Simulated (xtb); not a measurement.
**GFN0-xTB run of C2H5O2S− (SMILES CCS(=O)[O-])**

What is the vertical singlet–triplet gap of C2H5O2S− at GFN0-xTB? 

The results are computed with xtb 6.7.1.

4 further runs of the same task are left out: 4 set aside as unsound or not needed.

### 1 The system as given

C2H5O2S−: 10 atoms, total charge -1, spin state singlet. As SMILES, `CCS(=O)[O-]`. The coordinates come from a GFN2-xTB relaxation. This is one conformer, not always the lowest.

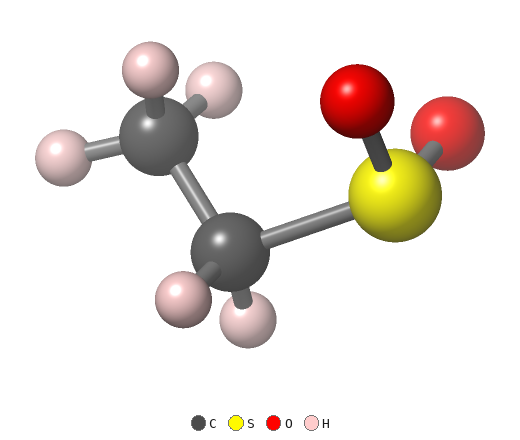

The structure, seen from a chosen angle (carbon dark grey, sulfur yellow, oxygen red, hydrogen pink).

### 2 Energy and forces at GFN0-xTB

Contents of coord:

```
$coord angs
    -0.6373900    -0.6071700     0.6300100  C
     0.5307600     0.3386000     0.5255500  C
     0.7346300     0.8106900    -1.3483800  S
     0.9507500    -0.5325000    -1.9638200  O
    -0.6159800     1.3695400    -1.6567500  O
    -0.8401500    -0.9365700     1.6556200  H
    -0.4352500    -1.4797700     0.0093300  H
    -1.5231900    -0.1111000     0.2338400  H
     0.3666900     1.2677400     1.0733700  H
     1.4691300    -0.1194600     0.8412200  H
$end
```

Launch:

```bash
$ xtb coord --gfn 0 -c -1 --json --grad | tee out.txt
```

What it wrote:

```text
* xtb version 6.7.1
[...]
          :  # basis functions                  36          :
[...]
          :  # electrons                        32          :
[...]
 Zeroth order Hamiltonian       ...        0 min,  0.000 sec ( 13.451%)
[...]
         ::                     SUMMARY                     ::
         :::::::::::::::::::::::::::::::::::::::::::::::::::::
         :: total energy             -18.250881371940 Eh    ::
         :: gradient norm              0.049951482805 Eh/a0 ::
         :: HOMO-LUMO gap              4.949585742552 eV    ::
         ::.................................................::
         :: H0 energy                -17.131254062387 Eh    ::
         :: repulsion energy           0.136713718042 Eh    ::
         :: electrostat energy        -1.253249994158 Eh    ::
         :: -> Gsolv                   0.000000000000 Eh    ::
         ::    -> Gsasa                0.000000000000 Eh    ::
         ::    -> Gshift               0.000000000000 Eh    ::
         :: dispersion energy         -0.003091033437 Eh    ::
         :: short-range corr.         -0.000000000000 Eh    ::
         :: add. restraining           0.000000000000 Eh    ::
         :: total charge              -1.000000000000 e     ::
         :::::::::::::::::::::::::::::::::::::::::::::::::::::
[...]
        16        2.0000           -0.3842069             -10.4548 (HOMO)
        17                         -0.2023130              -5.5052 (LUMO)
[...]
     #   Z          covCN         q      C6AA      α(0)
     1   6 C        3.774    -0.301    29.912     7.887
     2   6 C        3.772    -0.149    26.179     7.379
     3  16 S        2.690     0.563   117.983    18.314
     4   8 O        0.859    -0.676    27.961     7.095
     5   8 O        0.859    -0.675    27.957     7.095
     6   1 H        0.924     0.007     2.945     2.684
     7   1 H        0.925     0.107     1.726     2.055
     8   1 H        0.925     0.107     1.721     2.051
     9   1 H        0.924     0.007     2.931     2.677
    10   1 H        0.924     0.009     2.902     2.664
[...]
     #   Z sym  total        # sym  WBO       # sym  WBO       # sym  WBO
 ---------------------------------------------------------------------------
     1   6 C    3.981 --     2 C    1.033     7 H    0.979     6 H    0.979
                             8 H    0.979
     2   6 C    3.980 --     1 C    1.033     9 H    0.975    10 H    0.975
                             3 S    0.867
     3  16 S    4.121 --     4 O    1.619     5 O    1.617     2 C    0.867
     4   8 O    1.830 --     3 S    1.619     5 O    0.121
     5   8 O    1.829 --     3 S    1.617     4 O    0.121
     6   1 H    0.984 --     1 C    0.979
     7   1 H    0.987 --     1 C    0.979
     8   1 H    0.988 --     1 C    0.979
     9   1 H    0.981 --     2 C    0.975
    10   1 H    0.981 --     2 C    0.975
 ---------------------------------------------------------------------------
[...]
          | TOTAL ENERGY              -18.250881371940 Eh   |
          | GRADIENT NORM               0.049951482805 Eh/α |
          | HOMO-LUMO GAP               4.949585742552 eV   |
           -------------------------------------------------
[...]
```

Standard error:

```text
normal termination of xtb
```

It took 0.043 s on 1 thread of Intel Xeon Platinum 8259CL at 2.50GHz (Skylake/Cascade Lake), shared host.

### 3 The triplet at the same level

Contents of mol.coord:

```
$coord
     -1.204492534575     -1.147385011089      1.190546355775  c
      1.002991037906      0.639861265798      0.993145564797  c
      1.388249502934      1.531982071973     -2.548068911923  s
      1.796657112988     -1.006279161363     -3.711081958063  o
     -1.164033498247      2.588055516720     -3.130803756974  o
     -1.587653403604     -1.769860796541      3.128668366453  h
     -0.822503295743     -2.796360027437      0.017631144743  h
     -2.878411935769     -0.209948572446      0.441893556982  h
      0.692943672639      2.395681397233      2.028375330390  h
      2.776253341471     -0.225746682848      1.589675410558  h
$end
```

Launch:

```bash
$ xtb mol.coord --grad --chrg -1 -u 2 --gfn 0 > mol.out 2> xtb.err
```

What it wrote (excerpt; [...] marks lines left out):

```text
* xtb version 6.7.1
[...]
          :  # basis functions                  36          :
[...]
          :  # electrons                        32          :
[...]
 Zeroth order Hamiltonian       ...        0 min,  0.000 sec ( 12.719%)
[...]
         ::                     SUMMARY                     ::
         :::::::::::::::::::::::::::::::::::::::::::::::::::::
         :: total energy             -18.068987442819 Eh    ::
         :: gradient norm              0.129612018750 Eh/a0 ::
         :: HOMO-LUMO gap              1.327478187480 eV    ::
         ::.................................................::
         :: H0 energy                -16.949360133262 Eh    ::
         :: repulsion energy           0.136713718038 Eh    ::
         :: electrostat energy        -1.253249994157 Eh    ::
         :: -> Gsolv                   0.000000000000 Eh    ::
         ::    -> Gsasa                0.000000000000 Eh    ::
         ::    -> Gshift               0.000000000000 Eh    ::
         :: dispersion energy         -0.003091033437 Eh    ::
         :: short-range corr.         -0.000000000000 Eh    ::
         :: add. restraining           0.000000000000 Eh    ::
         :: total charge              -1.000000000000 e     ::
         :::::::::::::::::::::::::::::::::::::::::::::::::::::
[...]
        17        1.0000           -0.2023130              -5.5052 (HOMO)
        18                         -0.1535291              -4.1777 (LUMO)
[...]
          | TOTAL ENERGY              -18.068987442819 Eh   |
          | GRADIENT NORM               0.129612018750 Eh/α |
          | HOMO-LUMO GAP               1.327478187480 eV   |
           -------------------------------------------------
[...]
```

Standard error:

```text
normal termination of xtb
```

Run time: 0.043 s. Hardware: 1 thread of Intel Xeon Platinum 8259CL at 2.50GHz (Skylake/Cascade Lake), shared host.

### 4 Outcome

Level: GFN0-xTB.

```
                                        quantity         value
                           singlet: total energy  -18.25088 Eh
                            singlet: HOMO energy     -10.45 eV
                            singlet: LUMO energy      -5.51 eV
                          singlet: HOMO–LUMO gap       4.95 eV
                      singlet: dispersion energy  -8.12 kJ/mol
               singlet: largest force on an atom    2.019 eV/Å
         singlet: mean polarisability (D4 model)    59.9 bohr³
                           triplet: total energy  -18.06899 Eh
            triplet: HOMO energy (partly filled)      -5.51 eV
                            triplet: LUMO energy      -4.18 eV
                      triplet: dispersion energy  -8.12 kJ/mol
               triplet: largest force on an atom    5.301 eV/Å
         triplet: mean polarisability (D4 model)    59.9 bohr³
vertical energy of the triplet above the singlet      4.950 eV
```

What this shows: The method runs without spin polarisation, so open shells lack the exchange term that lowers high spin: such gaps come out too high and can have the wrong sign. The largest force (singlet) is 2.02 eV/Å: the shape isn't a stationary point for this species at this level. At this shape the triplet lies 4.95 eV (478 kJ/mol) above the singlet. For an anion a state so high probably lies above electron detachment.
